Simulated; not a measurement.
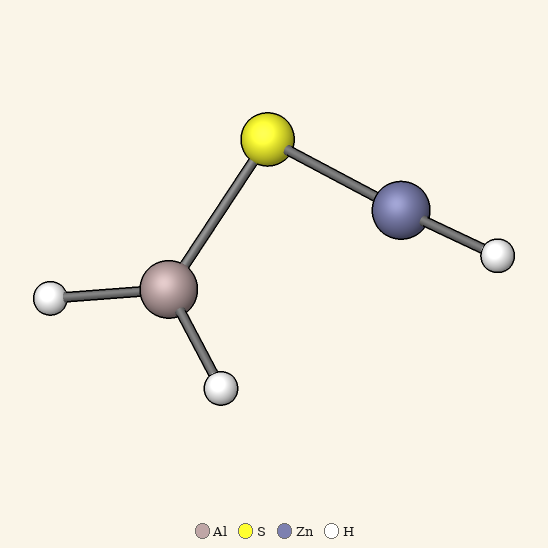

Count the atoms of each element.

Answer. AlH3SZn, 6 atoms: 1 aluminium, 3 hydrogen, 1 sulfur and 1 zinc.

Count the bonded pairs by element.

Answer. 2 Al–H, 1 Al–S, 1 S–Zn, 1 Zn–H. Sticks follow a distance rule.

What is the point group of this geometry?

Answer. Cs.

How many sets of symmetry-equivalent atoms are there?

Answer. 6: 1 Al, 1 S, 1 Zn, 1 H, 1 H, 1 H.

More results for the same structure follow; atom numbers are the same in all pictures, views and colours differ. The computed structure is the end point of a PBE0-D4/def2-TZVP optimisation. No frequency run is at hand to confirm it as a minimum.

### Shape

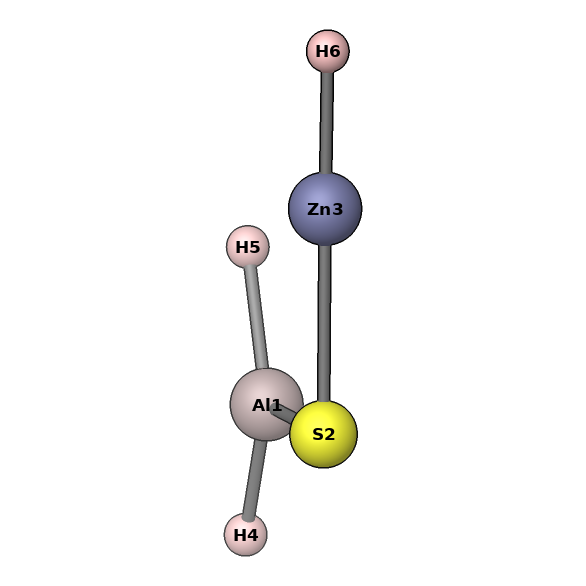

Al1 lies behind S2. The molecule seen a little off the S2–Al1 bond, S2 in front. Distant atoms are faded towards the background colour. No frequency run is at hand to confirm it as a minimum.

What is the torsion angle Zn3–S2–Al1–H4? The sign is positive where the front bond must turn clockwise to cover the back bond.

Answer. 180°, antiperiplanar (anti).

### Charges

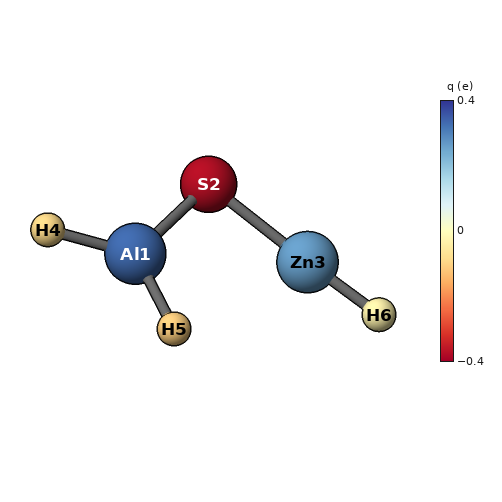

Atoms are coloured by their Mulliken charges. No frequency run is at hand to confirm it as a minimum. Properties computed with RKS PBE0-D4/def2-TZVP.

Give the Mulliken charges atom by atom.

```tsv
atom	value (e)
Al1	0.33
S2	−0.37
Zn3	0.26
H4	−0.08
H5	−0.10
H6	−0.03
```

### Electronic properties

No frequency run is at hand to confirm it as a minimum. Properties computed with RKS PBE0-D4/def2-TZVPP.

What does the calculation give?

- HOMO energy (Kohn–Sham orbital): −7.78 eV
- LUMO energy (Kohn–Sham orbital): −1.41 eV
- HOMO–LUMO gap: 6.37 eV

### Dipole moment

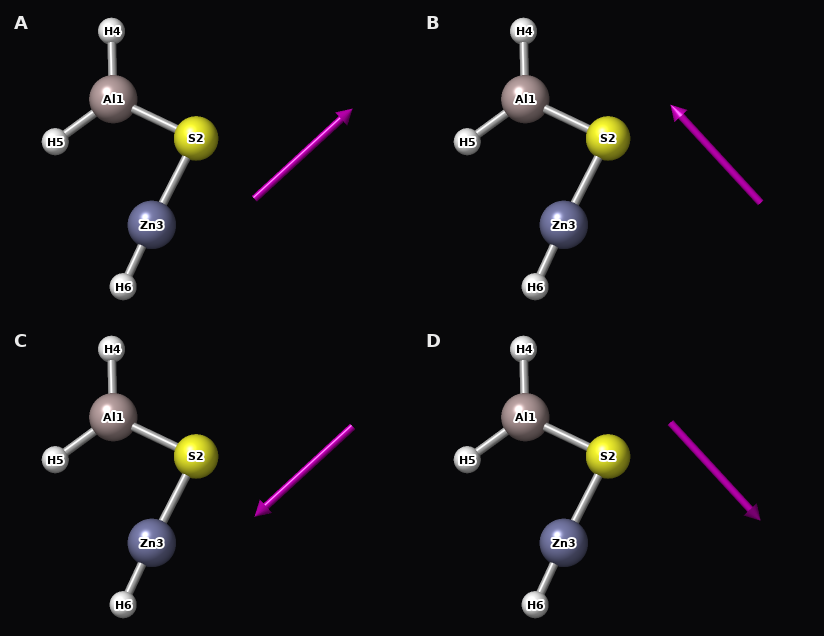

The same molecule four times, each with an arrow. No frequency run is at hand to confirm it as a minimum. Properties computed with RKS PBE0-D4/def2-TZVP.

Which arrow points along the dipole moment, from the negative to the positive end?

Answer. C. The dipole moment is 0.77 D; it points from the side of H4 to the side of H6 (the outermost atoms at the two ends).

Mulliken values depend strongly on the basis set and can even reverse the polarity of a bond.

Wall-clock times with 6 atoms in the input: PBE0-D4/def2-TZVPP, 3.6 s; PBE0-D4/def2-TZVP, 30 s. They ran on 2 threads of Arm Neoverse V1. Launch command: `dft run in.yaml --threads 2 --pin off --events-out ev --progress --plain --max-ram 4352MiB`. Each time covers all that its run computed. The hosts were shared, and the program was a development build.
